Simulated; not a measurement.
# 4 H2O + 1 Mg + 2 Cl in a periodic box: molecular dynamics, part 3 of 3

Purpose: to see how the packed molecules move, order and perhaps react. The start is relaxed first. Runs: 120 steps of 0.5 fs under a Langevin thermostat at 1500 K; 150 steps of 0.75 fs at constant energy, with velocities drawn for 1500 K. The molecules were packed at random to 1.493 g/cm³.

DFT r2SCAN+D3(BJ), plane waves, PAW, scalar-relativistic, no spin polarisation. Earlier steps stand in the parts before.

## Step 10: What the atoms did

One step in 11; energies are changes from step 0; msd is the mean square displacement from the start, the centre of mass held:

| time (fs) | T (K) | potential energy change (meV/atom) | total energy change (meV/atom) | msd H (Å²) | msd O (Å²) | msd Cl (Å²) | msd Mg (Å²) |
| --- | --- | --- | --- | --- | --- | --- | --- |
| 0.0 | 1500 | 0.0 | 0.00 | 0.000 | 0.000 | 0.000 | 0.000 |
| 8.2 | 1747 | -29.3 | 0.48 | 0.206 | 0.017 | 0.007 | 0.003 |
| 16.5 | 1443 | 7.1 | 0.22 | 0.653 | 0.067 | 0.029 | 0.013 |
| 24.8 | 1486 | 0.8 | -0.87 | 1.155 | 0.124 | 0.065 | 0.032 |
| 33.0 | 1539 | -5.3 | -0.63 | 1.555 | 0.200 | 0.121 | 0.053 |
| 41.2 | 1369 | 16.9 | 1.16 | 1.846 | 0.283 | 0.194 | 0.075 |
| 49.5 | 1387 | 14.2 | 0.65 | 1.859 | 0.360 | 0.273 | 0.098 |
| 57.8 | 1341 | 18.6 | -0.62 | 1.798 | 0.408 | 0.336 | 0.126 |
| 66.0 | 1538 | -5.4 | -0.78 | 1.910 | 0.421 | 0.377 | 0.164 |
| 74.2 | 1870 | -45.5 | -0.78 | 2.014 | 0.440 | 0.409 | 0.198 |
| 82.5 | 1919 | -50.7 | -0.24 | 2.387 | 0.468 | 0.446 | 0.222 |
| 90.8 | 1714 | -25.6 | 0.16 | 2.840 | 0.505 | 0.494 | 0.239 |
| 99.0 | 1288 | 26.2 | 0.64 | 3.206 | 0.559 | 0.552 | 0.258 |
| 107.2 | 1231 | 31.0 | -1.35 | 3.298 | 0.664 | 0.615 | 0.282 |
| 112.5 | 1351 | 17.7 | -0.30 | 3.462 | 0.721 | 0.659 | 0.300 |

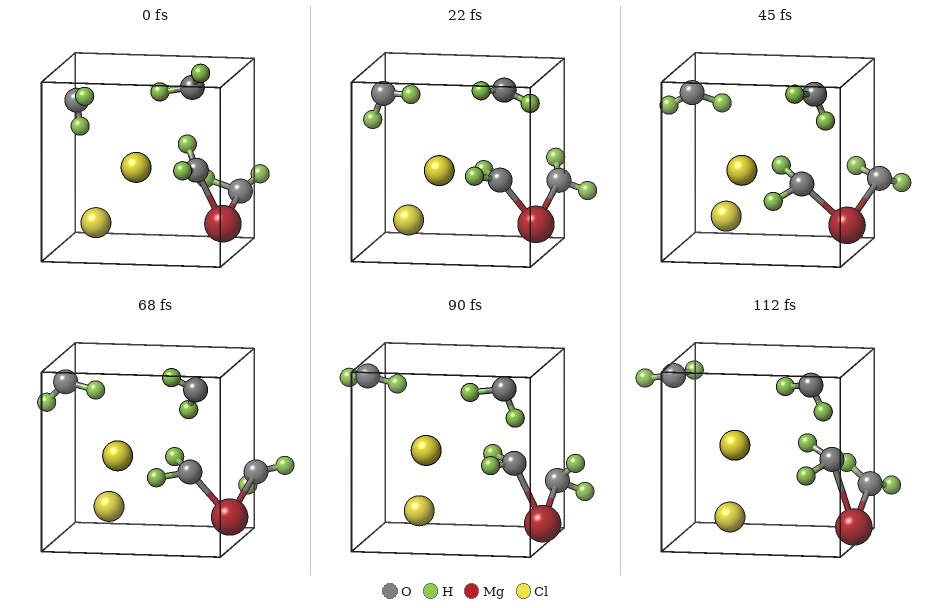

Six frames of the run, seen slightly off an axis. Each atom of the cell is drawn once. Atoms are followed across the cell's faces. Sticks are the contacts of the first frame, kept unless stretched by 40 %.

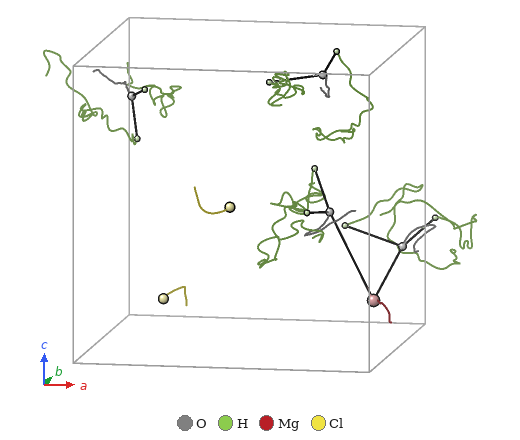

The track of every atom over the whole run, drawn from its starting place (pale balls).

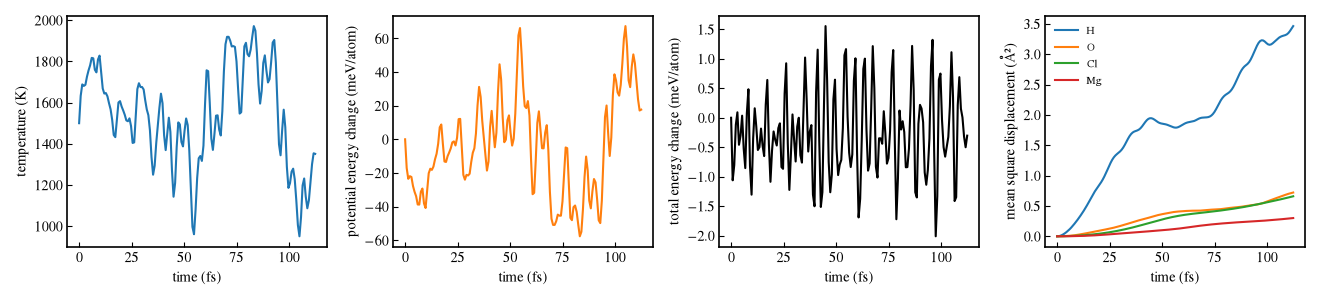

Traces against time; each panel has its own scale.

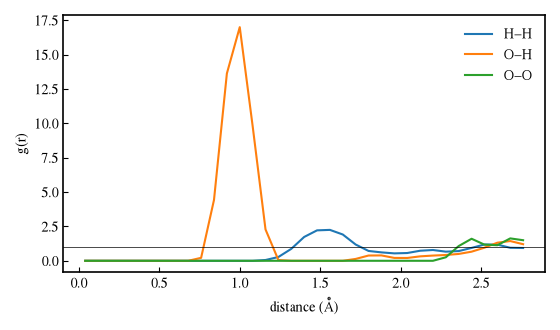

Pair distribution functions over the second half of the run, in bins of 0.08 Å, lightly smoothed, out to 2.9 Å.

First peaks of g(r) (not always the tallest), and, where a minimum follows, the mean number of second-named atoms round a first-named one up to the next minimum:

| pair | peak (Å) | height | minimum (Å) | neighbours |
| --- | --- | --- | --- | --- |
| H–H | 1.56 | 2.2 | 1.96 | 1.2 |
| O–H | 1.00 | 17.0 | 1.32 | 2.0 |
| O–O | 2.44 | 1.6 | - | - |

## Step 11: Positions and forces

Positions (Å) and forces (eV/Å):

```xyz
15
Lattice="5.708 0.000 0.000 0.000 5.708 0.000 0.000 0.000 5.708" Properties=species:S:1:pos:R:3:forces:R:3 pbc="T T T" time_fs=15.8 T=1517 dE=-0.0399
O     0.124    4.071    4.508    2.876   -0.693    0.834
H     1.050    3.633    4.482   -1.942    0.876    0.855
H     0.081    4.299    3.611   -1.011    1.032   -2.127
O     4.088    3.146    2.143   -1.690   -2.556    1.716
H     3.621    4.005    2.264   -0.906    0.070    1.146
H     3.498    2.366    2.575    1.683    2.617   -1.684
O     5.303    0.037    1.617    0.642   -4.503   -3.080
H     6.207    0.186    1.383    0.900    1.491    0.624
H     4.816    0.581    2.170   -1.013    1.898    1.565
O     4.353    2.049    5.168    2.859   -2.245   -1.169
H     3.660    1.403    5.117   -1.018   -0.290    0.084
H     5.200    1.441    4.933   -2.630    2.441    0.940
Mg    5.009    3.766    0.623    0.113   -0.205   -0.927
Cl    1.166    2.517    0.787    1.572   -0.337    0.653
Cl    2.756   -0.088    2.885   -0.437    0.405    0.571
15
Lattice="5.708 0.000 0.000 0.000 5.708 0.000 0.000 0.000 5.708" Properties=species:S:1:pos:R:3:forces:R:3 pbc="T T T" time_fs=32.2 T=1567 dE=-0.1205
O     0.066    4.226    4.585   -2.144    2.703   -3.526
H     0.877    4.655    4.300    1.715   -0.148    0.298
H    -0.473    4.724    3.837    0.452   -1.738    1.849
O     3.868    3.088    2.021    0.674   -2.290   -1.047
H     3.363    3.784    2.520   -0.826   -0.225   -0.260
H     3.349    2.249    1.700    0.602    2.598    1.418
O     5.547    0.121    1.732    0.392   -2.422   -2.514
H     6.278    0.602    1.311    0.330   -0.027   -0.015
H     5.290    0.731    2.363   -1.327    1.725    1.740
O     4.359    1.986    5.096    2.616    3.696   -1.298
H     4.092    1.141    5.034   -2.760   -4.581    0.597
H     5.035    1.875    4.389   -0.170    1.268    0.634
Mg    5.085    3.673    0.582   -0.633   -0.039    0.967
Cl    1.289    2.608    0.866    0.854   -0.640    0.066
Cl    2.602   -0.221    2.867    0.224    0.120    1.091
15
Lattice="5.708 0.000 0.000 0.000 5.708 0.000 0.000 0.000 5.708" Properties=species:S:1:pos:R:3:forces:R:3 pbc="T T T" time_fs=48.0 T=1494 dE=-0.0038
O    -0.026    4.553    4.505   -1.762    0.263   -1.303
H     0.802    5.001    4.036   -1.636   -0.958    0.564
H    -0.884    4.632    3.917    2.655    0.289    1.078
O     3.758    3.026    1.944    2.753    3.062    3.298
H     3.035    3.712    2.414    2.110   -0.040   -0.300
H     3.046    2.639    1.522   -1.903   -2.385   -1.841
O     5.741    0.096    1.741   -2.119    1.791   -0.270
H     6.285    0.938    1.629    0.137   -1.454   -0.226
H     4.875    0.565    1.869    0.586   -0.992   -0.068
O     4.388    1.973    4.990    0.998    1.802    1.739
H     3.928    1.168    5.038   -1.058   -1.485    0.034
H     4.474    2.190    4.087    0.059    0.234   -1.785
Mg    5.112    3.590    0.601    0.558    0.471   -0.584
Cl    1.458    2.655    0.940   -2.141   -0.565   -1.285
Cl    2.470   -0.346    2.921    0.762   -0.033    0.948
15
Lattice="5.708 0.000 0.000 0.000 5.708 0.000 0.000 0.000 5.708" Properties=species:S:1:pos:R:3:forces:R:3 pbc="T T T" time_fs=64.5 T=1449 dE=0.0893
O    -0.245    4.855    4.447    1.873   -2.722    5.490
H     0.695    4.715    4.244   -0.276    0.739   -1.360
H    -0.876    5.124    3.860   -1.814    1.178   -3.146
O     3.960    3.048    2.002   -2.580    0.103    0.316
H     3.420    3.878    2.293    0.883    0.171    0.432
H     2.924    2.645    1.749    2.762    0.376    0.426
O     5.680   -0.009    1.682   -2.247    2.295   -2.322
H     6.393    0.655    1.805    0.209   -1.019    0.195
H     5.074    0.605    1.111    1.308   -1.931    1.547
O     4.403    2.024    4.836   -0.475   -1.283    3.563
H     3.664    1.496    5.339    1.416    1.854   -2.468
H     4.155    2.521    4.063   -1.065   -0.145   -0.880
Mg    5.185    3.534    0.575   -0.142    1.017   -1.003
Cl    1.519    2.663    0.934   -0.632   -0.746   -1.099
Cl    2.391   -0.459    3.043    0.780    0.114    0.310
15
Lattice="5.708 0.000 0.000 0.000 5.708 0.000 0.000 0.000 5.708" Properties=species:S:1:pos:R:3:forces:R:3 pbc="T T T" time_fs=80.2 T=1835 dE=-0.6052
O    -0.474    4.991    4.561    0.468   -0.692    0.086
H     0.423    4.977    4.203    1.015   -0.083   -0.037
H    -0.892    5.556    3.904   -0.874    0.044    0.325
O     4.239    3.165    2.178    5.955    4.975   -0.093
H     3.889    3.991    2.586   -1.587   -0.030   -0.042
H     3.736    2.464    2.103   -5.022   -4.977   -0.245
O     5.491   -0.136    1.530   -0.942    1.191   -2.264
H     6.310   -0.533    1.831    1.473    0.710    0.491
H     5.686    0.613    0.843    0.093   -2.134    1.983
O     4.363    2.131    4.777   -1.887    0.955    0.161
H     3.401    1.986    5.147    2.036    0.509   -1.527
H     4.348    2.621    3.865   -0.302   -1.225    2.168
Mg    5.269    3.565    0.439   -1.036    1.000   -0.626
Cl    1.520    2.627    0.857    0.581   -0.425   -0.353
Cl    2.371   -0.551    3.177    0.029    0.183   -0.028
15
Lattice="5.708 0.000 0.000 0.000 5.708 0.000 0.000 0.000 5.708" Properties=species:S:1:pos:R:3:forces:R:3 pbc="T T T" time_fs=96.8 T=1465 dE=0.0550
O    -0.590    5.011    4.664   -1.955    5.511   -2.504
H    -0.029    5.731    4.227    0.104   -2.033    1.155
H    -1.452    5.668    4.729    1.900   -2.797   -0.129
O     4.531    3.285    2.353   -1.221   -1.321   -1.457
H     3.860    4.072    2.455   -0.216   -1.471    0.484
H     4.024    2.425    2.152    0.259    2.041    0.324
O     5.430   -0.353    1.347   -0.254   -0.058    2.506
H     5.530   -0.528    2.327    0.578    0.471   -2.135
H     6.082    0.286    1.061    0.581    0.571    0.295
O     4.261    2.311    4.830    4.861   -0.810   -0.188
H     3.414    2.371    4.545   -4.701    0.438   -0.700
H     4.734    2.367    3.941   -0.415    0.347    1.323
Mg    5.267    3.687    0.261    0.560   -0.985    1.574
Cl    1.556    2.559    0.747   -0.264   -0.222   -0.394
Cl    2.352   -0.634    3.315    0.181    0.319   -0.154
15
Lattice="5.708 0.000 0.000 0.000 5.708 0.000 0.000 0.000 5.708" Properties=species:S:1:pos:R:3:forces:R:3 pbc="T T T" time_fs=112.5 T=1351 dE=0.2648
O    -0.718    5.146    4.611   -0.127    2.660   -0.725
H    -0.226    6.023    4.656   -0.691   -1.942    0.027
H    -1.684    5.423    4.454    0.649   -0.559   -0.185
O     4.679    3.320    2.406   -4.597   -3.863   -1.514
H     3.830    3.682    2.847    0.658    1.384   -0.372
H     3.995    2.561    1.980    2.536    1.899    1.129
O     5.527   -0.436    1.343   -1.940   -0.441    1.821
H     4.755   -0.293    1.972    1.808    0.232   -0.963
H     6.071    0.306    1.194    0.867    1.856    0.148
O     4.173    2.436    4.894   -2.401    1.120    0.170
H     3.269    2.914    4.745    1.089   -1.302    0.861
H     4.532    2.623    4.029    0.995   -0.331   -1.072
Mg    5.298    3.732    0.211    1.084   -0.326    0.918
Cl    1.581    2.480    0.616   -0.511    0.002   -0.068
Cl    2.339   -0.705    3.441    0.583   -0.389   -0.176
```

On run 2: The temperature starts at 1500 K and averages 1551 K in the second half, where it ranges from 951 to 1971 K. The total energy strays from its start by at most 2.01 meV/atom, 1.1 % of the mean kinetic energy, which is good for a step of 0.75 fs. Over the second half H atoms stand 1.6 Å (root mean square) from where they began, and the farthest move is 3.0 Å.

## Step 12: What came out

This closing draws on all 3 parts.

```
                                    quantity                                     value
                     relaxation of the start                  14 moves, 8.661 eV lower
                               run 1: length                       120 steps of 0.5 fs
     run 1: temperature, first and last step                           1400 and 1710 K
             run 1: temperature, second half           mean 1340 K, from 968 to 2004 K
        run 1: potential energy, second half  +154 meV/atom from this run's first step
run 1: mean square displacement, second half   H 0.465, Mg 0.081, Cl 0.049, O 0.033 Å²
                               run 2: length                      150 steps of 0.75 fs
     run 2: temperature, first and last step                           1500 and 1351 K
             run 2: temperature, second half           mean 1551 K, from 951 to 1971 K
        run 2: potential energy, second half    -6 meV/atom from this run's first step
   run 2: largest change of the total energy                             2.01 meV/atom
run 2: mean square displacement, second half     H 2.6, O 0.504, Cl 0.472, Mg 0.219 Å²
```

**Reading.** Mean temperatures of the second halves: 1340 K, 1551 K. In the last run: over the second half H atoms stand 1.6 Å (root mean square) from where they began, and the farthest move is 3.0 Å. Averages from a run of 112 fs with 15 atoms are rough. The nuclei move classically, without zero-point motion, which matters most for hydrogen. The settings are cheap ones for dynamics (low accuracy level or one k-point).

Wall times with 15 atoms in the input: r2SCAN-D3(BJ) relaxation, 2.5 min; r2SCAN-D3(BJ) dynamics run (2 runs), 17 to 24 min each. They ran on one thread of Arm Neoverse V1. Launch command: `dft run input.yaml --threads 1 --pin off --max-ram 3072MiB --backend cpu --events-out ev --progress --plain --runs-dir out`. The times give a sense of scale, and aren't a controlled comparison. The hosts were shared, and the program was a development build.
